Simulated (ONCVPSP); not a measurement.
# Pseudopotential generation for selenium: ONCV, PBE

Aim: build the potential from the settings below, then test how well it stands in for the atom: other configurations, scattering, ghost states and the plane-wave cutoff that it needs.

The numbers are computed with ONCVPSP 4.0.1 (PBE, scalar-relativistic, spin-unpolarised reference atom).

## (1) The atom and the settings

The settings as typed:

| Property | Result |
| --- | --- |
| element | selenium (Se, Z = 34) |
| type | optimised norm-conserving Vanderbilt (ONCV) |
| frozen core | [Ar] |
| valence charge | 16 |
| reference configuration | 3d10 4s2 4p4 |
| partial waves | 4s: rc 1.40 bohr, ncon 5, nbas 8, qcut 4.7 1/bohr, 2 projectors, debl 2.6 Ha; 4p: rc 2.05 bohr, ncon 4, nbas 7, qcut 3.3 1/bohr, 2 projectors, debl 3.7 Ha; 3d: rc 0.90 bohr, ncon 3, nbas 7, qcut 14.8 1/bohr, local |
| local potential | the d channel |
| core correction | polynomial model core, fcfact 0.35 |

The nodes and maxima of the atom's own shells, from an earlier all-electron run, set the scale for the radii.

All-electron outer shells of the reference configuration (PBE, scalar-relativistic, ld1.x):

```tsv
shell	level (eV)	outermost node (bohr)	outermost maximum (bohr)
3s	-213.51	0.24	0.50
3p	-152.98	0.21	0.50
3d	-53.12	–	0.45
4s	-17.29	0.70	1.51
4p	-6.51	0.74	1.82
```

## (2) Generating the potential

Contents of Se.dat:

```
# ATOM AND REFERENCE CONFIGURATION
# atsym  z   nc   nv     iexc    psfile
  Se 34.00    5    3        4      upf
#
#   n    l    f
    1    0    2.00
    2    0    2.00
    2    1    6.00
    3    0    2.00
    3    1    6.00
    3    2   10.00
    4    0    2.00
    4    1    4.00
#
# PSEUDOPOTENTIAL AND OPTIMIZATION
# lmax
    2
#
#   l,   rc,      ep,       ncon, nbas, qcut
    0    1.40    0.00    5    8    4.70
    1    2.05    0.00    4    7    3.30
    2    0.90    0.00    3    7   14.80
#
# LOCAL POTENTIAL
# lloc, lpopt,  rc(5),   dvloc0
    2    5    0.90    0.00
#
# VANDERBILT-KLEINMAN-BYLANDER PROJECTORs
# l, nproj, debl
    0    2    2.60
    1    2    3.70
    2    0    1.30
#
# MODEL CORE CHARGE
# icmod, fcfact, rcfact
    1    0.35    0.00
#
# LOG DERIVATIVE ANALYSIS
# epsh1, epsh2, depsh
   -3.00    5.00    0.02
#
# OUTPUT GRID
# rlmax, drl
    6.00    0.01
#
# TEST CONFIGURATIONS
# ncnf
    4
# nvcnf
#   n    l    f
    3
    3    2   10.00
    4    0    2.00
    4    1    3.00
#
    3
    3    2   10.00
    4    0    2.00
    4    1    2.00
#
    3
    3    2   10.00
    4    0    2.00
    4    1    1.00
#
    3
    3    2    9.00
    4    0    2.00
    4    1    4.00
#
```

On the command line:

```bash
$ oncvpsp.x < Se.dat > Se.out
```

What the program wrote to Se.out (without the consistency checks and plot data):

```text
ONCVPSP  (Optimized Norm-Conservinng Vanderbilt PSeudopotential)
scalar-relativistic version 4.0.1

#   n    l    f        energy (Ha)
    1    0    2.00    -4.5955541E+02
    2    0    2.00    -5.9063462E+01
    2    1    6.00    -5.1949331E+01
    3    0    2.00    -7.8464607E+00
    3    1    6.00    -5.6219110E+00
    3    2   10.00    -1.9523039E+00
    4    0    2.00    -6.3530042E-01
    4    1    4.00    -2.3929200E-01

Reference configufation results
  iterations    24
  all-electron total energy (Ha)   -2.42996348D+03

Begin loop to  construct optimized pseudo wave functions
and semi-local pseudopoentials for all angular momenta

   Wellstate for l =  0  n =  6
     eigenvalue =   1.9647
     asymptotic potential =   2.4647
     half-point radius =  3.7218

Calculating optimized projector #   1

 for l=   0

    Fraction of norm inside rc  0.291790
    Optimizing pswf for qcut=   4.71 a_B^-1,  ecut=  11.09 Ha
    Residual kinetic energy error=  2.70D-03 Ha

    Energy error per electron        Cutoff
         Ha          eV             Ha
         0.01000     0.27211        7.85
         0.00100     0.02721       56.21
         0.00010     0.00272       80.82
         0.00001     0.00027       92.36

Calculating optimized projector #   2

 for l=   0

    Fraction of norm inside rc  0.081660
    Optimizing pswf for qcut=   4.71 a_B^-1,  ecut=  11.09 Ha
    Residual kinetic energy error=  1.11D-02 Ha

    Energy error per electron        Cutoff
         Ha          eV             Ha
         0.01000     0.27211       11.27
         0.00100     0.02721       15.73
         0.00010     0.00272       23.16
         0.00001     0.00027      107.66

   Wellstate for l =  1  n =  7
     eigenvalue =   3.4607
     asymptotic potential =   3.9607
     half-point radius =  4.1457

Calculating optimized projector #   1

 for l=   1

    Fraction of norm inside rc  0.463953
    Optimizing pswf for qcut=   3.29 a_B^-1,  ecut=   5.42 Ha
    Residual kinetic energy error=  8.52D-04 Ha

    Energy error per electron        Cutoff
         Ha          eV             Ha
         0.01000     0.27211        2.79
         0.00100     0.02721        4.45
         0.00010     0.00272       28.89
         0.00001     0.00027       35.37

Calculating optimized projector #   2

 for l=   1

    Fraction of norm inside rc  0.113919
    Optimizing pswf for qcut=   3.29 a_B^-1,  ecut=   5.42 Ha
    Residual kinetic energy error=  3.42D-02 Ha

    Energy error per electron        Cutoff
         Ha          eV             Ha
         0.01000     0.27211        8.11
         0.00100     0.02721       20.66
         0.00010     0.00272       42.25
         0.00001     0.00027       48.86

Calculating optimized projector #   1

 for l=   2

    Fraction of norm inside rc  0.831532
    Optimizing pswf for qcut=  14.80 a_B^-1,  ecut= 109.54 Ha
    Residual kinetic energy error=  2.21D-04 Ha

    Energy error per electron        Cutoff
         Ha          eV             Ha
         0.01000     0.27211       88.51
         0.00100     0.02721      100.57
         0.00010     0.00272      176.77

Construct Vanderbilt / Kleinmman-Bylander projectors

B matrix Hermiticity error, ll=   0
   1   2   -1.8110E-04

  Orthonormal projector coefficients  3.0844E+01  1.0893E+01

B matrix Hermiticity error, ll=   1
   1   2    1.6121E-04

  Orthonormal projector coefficients  1.4812E+01  1.0824E+00

Model core correction analysis
  based on d2Exc/dn_idn_j

d2excae - all-electron derivatives

   -3.850263D-02   -5.753495D-03   -2.964923D-03
   -5.811977D-03   -2.578563D-02   -1.644561D-02
   -3.041679D-03   -1.748553D-02   -1.184147D-02

d2excps - pseudofunction derivatives with no core correction

   -5.990341D-02   -6.178369D-03   -3.270898D-03
   -6.236901D-03   -2.711635D-02   -1.675630D-02
   -3.347922D-03   -1.779929D-02   -1.172719D-02

rms 2nd derivative error    7.153250E-03

Polynomial model core charge

d2excps - pseudofunction derivatives with core correction

   -4.634467D-02   -5.354269D-03   -2.821833D-03
   -5.412742D-03   -2.597313D-02   -1.625948D-02
   -2.898608D-03   -1.729923D-02   -1.152727D-02

rms 2nd derivative error    2.625952E-03

Pseudoatom total energy -128.729061

Diagnostic tests using Vanderbilt-Kleinman-Bylander pseudopotentials
  1 or more projectors used as specified by nproj input data

   l    rcore       rmatch      e in        delta e   norm test  slope test

   0   1.4054653   1.4481383  -0.6353004  -0.0000033   1.0000622   1.0000055
run_diag: lschvkbbe ERROR   2   1   0  60  1.96469958E+00  1.71822962E+00
   0   1.4054653   1.4481383   1.9646996  -0.2464700   0.0728368   0.0913942

   1   2.0610612   2.1236395  -0.2392920  -0.0000005   1.0000914   1.0001090
   1   2.0610612   2.1236395   3.4607080   0.0000710   1.0001434   1.0001434

   2   0.9027543   0.9301639  -1.9523039  -0.0001107   0.9999593   0.9999768

 Testing for bound ghosts
   n   l    E NL Schr. Eq   E Basis Diag.   E Cutoff

       0                       -6.753038    131.74  WARNING - GHOST(-)
   1   0       -0.635304       -0.624648    131.74

       1                       -0.672805     52.10  WARNING - GHOST(-)
   2   1       -0.239292       -0.235567     52.10

 Testing for highly-localized positive-energy ghosts
       l    <radius>/rc     E Basis Diag.   E Cutoff

       0        0.868990       18.821897    131.74  WARNING - GHOST(+)

Test configuration 0

   n   l     f        eae           eps        diff
   1   0  2.0000 -459.55540933
   2   0  2.0000  -59.06346228
   2   1  6.0000  -51.94933099
   3   0  2.0000   -7.84646070
   3   1  6.0000   -5.62191104
   3   2 10.0000   -1.95230395   -1.95241464   -1.11D-04
   4   0  2.0000   -0.63530042   -0.63530374   -3.32D-06
   4   1  4.0000   -0.23929200   -0.23929249   -4.91D-07

    Total energies and differences
      AE_ref= -2.42996348D+03  AE_tst= -2.42996348D+03  dif=  0.00D+00
      PS_ref= -1.28729061D+02  PS_tst= -1.28729061D+02  dif= -2.84D-14
      PSP excitation error=  2.84D-14

Test configuration 1

   n   l     f        eae           eps        diff
   1   0  2.0000 -459.94626711
   2   0  2.0000  -59.45124352
   2   1  6.0000  -52.33751397
   3   0  2.0000   -8.23244357
   3   1  6.0000   -6.00783338
   3   2 10.0000   -2.33760164   -2.33599324    1.61D-03
   4   0  2.0000   -0.98705246   -0.98733510   -2.83D-04
   4   1  3.0000   -0.56618812   -0.56644355   -2.55D-04

    Total energies and differences
      AE_ref= -2.42996348D+03  AE_tst= -2.42956493D+03  dif=  3.99D-01
      PS_ref= -1.28729061D+02  PS_tst= -1.28330336D+02  dif=  3.99D-01
      PSP excitation error= -1.75D-04

Test configuration 2

   n   l     f        eae           eps        diff
   1   0  2.0000 -460.40626776
   2   0  2.0000  -59.90500246
   2   1  6.0000  -52.79205652
   3   0  2.0000   -8.68249154
   3   1  6.0000   -6.45771085
   3   2 10.0000   -2.78616712   -2.78234956    3.82D-03
   4   0  2.0000   -1.38307407   -1.38380595   -7.32D-04
   4   1  2.0000   -0.93578866   -0.93651403   -7.25D-04

    Total energies and differences
      AE_ref= -2.42996348D+03  AE_tst= -2.42881713D+03  dif=  1.15D+00
      PS_ref= -1.28729061D+02  PS_tst= -1.27581957D+02  dif=  1.15D+00
      PSP excitation error= -7.61D-04

Test configuration 3

   n   l     f        eae           eps        diff
   1   0  2.0000 -460.92534538
   2   0  2.0000  -60.41417354
   2   1  6.0000  -53.30244946
   3   0  2.0000   -9.18567668
   3   1  6.0000   -6.96057891
   3   2 10.0000   -3.28692252   -3.28112519    5.80D-03
   4   0  2.0000   -1.81255605   -1.81405743   -1.50D-03
   4   1  1.0000   -1.33821102   -1.33981043   -1.60D-03

    Total energies and differences
      AE_ref= -2.42996348D+03  AE_tst= -2.42768273D+03  dif=  2.28D+00
      PS_ref= -1.28729061D+02  PS_tst= -1.26446264D+02  dif=  2.28D+00
      PSP excitation error= -2.05D-03

Test configuration 4

   n   l     f        eae           eps        diff
   1   0  2.0000 -460.48206780
   2   0  2.0000  -60.04330479
   2   1  6.0000  -52.92534320
   3   0  2.0000   -8.69605416
   3   1  6.0000   -6.46268524
   3   2  9.0000   -2.78063887   -2.82434236   -4.37D-02
   4   0  2.0000   -1.08828825   -1.08274364    5.54D-03
   4   1  4.0000   -0.63421875   -0.63189950    2.32D-03

    Total energies and differences
      AE_ref= -2.42996348D+03  AE_tst= -2.42760819D+03  dif=  2.36D+00
      PS_ref= -1.28729061D+02  PS_tst= -1.26351380D+02  dif=  2.38D+00
      PSP excitation error= -2.24D-02
```

It took 5.9 s on 1 thread of Intel Xeon Platinum 8259CL at 2.50GHz, shared host.

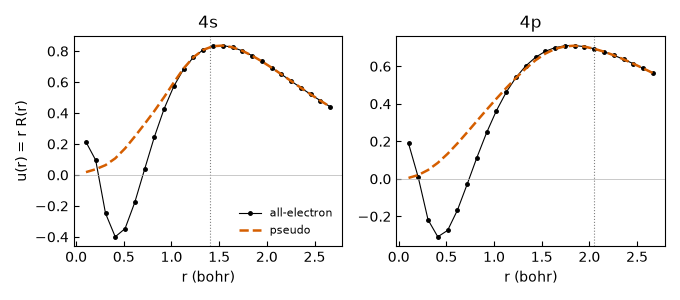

Bound waves of the atom and their pseudo partners (4s, 4p), with the matching radii dotted. The curves join 26 sampled radii, too few to resolve the innermost nodes.

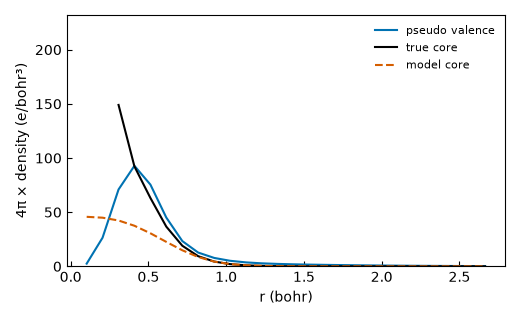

Valence density, true core and model core. The true core is left out near the nucleus, where the program caps it.

## (3) Transferability, from the output's test configurations

The tests as a table, with energies relative to 3d10 4s2 4p4.

| valence configuration | charge | ΔE all-electron (eV) | error AE − PS (meV) |
| --- | --- | --- | --- |
| 3d10 4s2 4p3 | +1 | 10.845 | -4.8 |
| 3d10 4s2 4p2 | +2 | 31.194 | -21 |
| 3d10 4s2 4p1 | +3 | 62.062 | -56 |
| 3d9 4s2 4p4 | +1 | 64.090 | -610 |

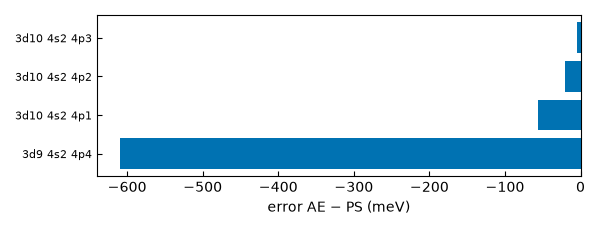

Error of the potential in each test configuration.

## (4) Scattering by logarithmic derivatives

Taken from the files of the generation run. The phase is arctan(r·R′/R) of the radial function R, unwrapped, with energies in Ha. A pole is an energy at which the radial function vanishes at the test radius. The pseudo phase is shifted by a multiple of π to meet the all-electron one at the reference energy. Levels narrower than the energy grid can be missing from the poles. The last column is the largest difference on the grid between −0.5 and +0.5 Ha.

| channel | radius (bohr) | reference (Ha) | poles AE | poles PS | window around the reference with phases within 0.05 rad (Ha) | largest difference near zero (rad) |
| --- | --- | --- | --- | --- | --- | --- |
| s | 1.42 | -0.64 | 3.89 | 3.89 | the whole range | 0.000 |
| p | 2.09 | -0.24 | 1.00 | -0.69, 1.00 | above -0.6 | 0.001 |
| d | 0.91 | -1.95 | -0.20 | 0.07 | below 0.7 | 0.039 |

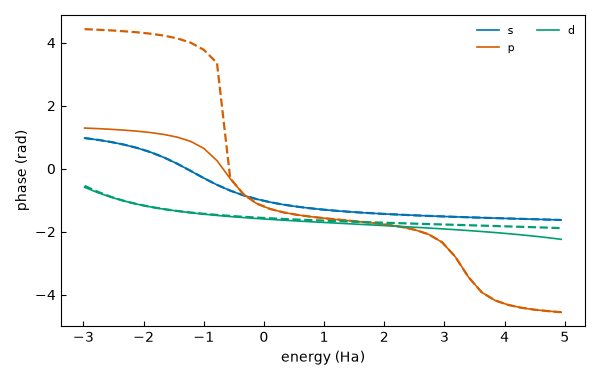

Phases by channel: all-electron solid, pseudo dashed.

## (5) Convergence and ghost test

Read off the output, the cutoffs (Ha) at which the residual kinetic energy of the hardest occupied pseudo-wave falls to 1 and 0.1 mHa per electron: 101 Ha and 177 Ha.

The program's own ghost test: GHOST(-) flagged for s at -183.8 eV, p at -18.3 eV; GHOST(+) flagged for s at 512.2 eV.

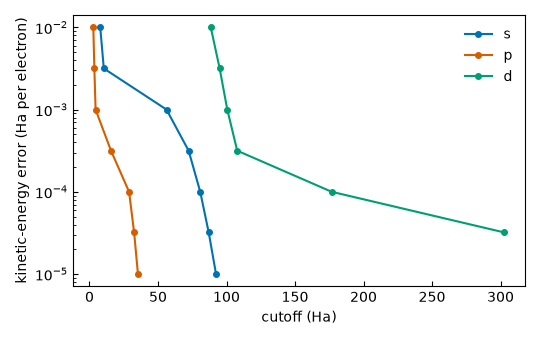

Convergence profile of the first projector's wave in each channel.

## (6) Summary of results

```
                                                quantity                            value
  cutoffs for 1 and 0.1 mHa per electron, occupied waves                101 Ha and 177 Ha
                                            bound ghosts  s at -183.76 eV, p at -18.31 eV
                                          GHOST(+) flags                      s at 512 eV
                            largest test error (AE − PS)        -610 meV, for 3d9 4s2 4p4
largest phase difference near zero energy, channels read                        0.039 rad
 rms error of d²Exc/dn², without and with the model core                7.15 and 2.63 mHa
```

In words: It has a bound ghost (s, p), a state that the atom doesn't have, and that rules the file out. By total energies transferability is poor: the largest error is 610 meV on 64.1 eV, for 3d9 4s2 4p4. That test lies far up in energy; among those under 40 eV, nearer to bonding, the largest error is 21 meV. It counts as very hard, with 101 Ha needed at the looser tolerance. At the looser tolerance the 3d wave is the slowest; 4s needs 56 Ha. Of the channels read, d scatters worst near zero energy, by up to 0.04 rad. The program also flags highly localised states, GHOST(+) (s). All of this concerns the isolated atom, not yet a solid.
